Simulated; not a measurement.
# Which axis? Three views of YP

YP (space group P6₃/mmc, No. 194); a = 4.746 Å and c = 5.545 Å. Cell and atoms were relaxed with PBEsol.

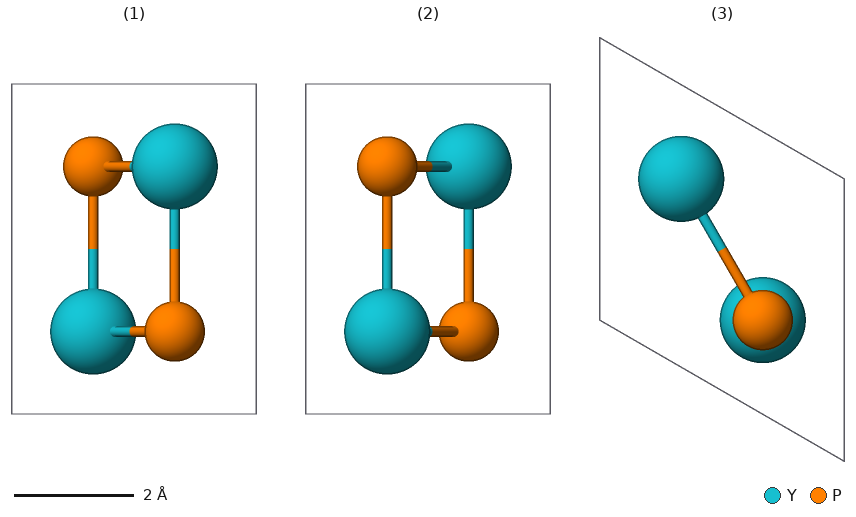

## Exercises

1. Which panel looks down c?

## Answers

1. Panel (3). Down c the outline of a hexagonal cell is a rhombus with angles of 60° and 120°, 4.75 Å on a side. The other two show rectangles of 4.11 by 5.55 Å, since a and b make an angle of 120° and so one of them is seen foreshortened.

Atoms that lie behind one another merge in such a view: the 4 balls drawn show at 4 places down a, 4 places down b and 2 places down c.

This arrangement was built for the calculation; it isn't taken from a measured crystal.

Measured cost: 4.4 s on 4 threads of Arm Neoverse V2, shared host (cell relaxation, PBEsol, YP, 4 atoms, k-mesh 10×10×8, cutoff 420 eV).
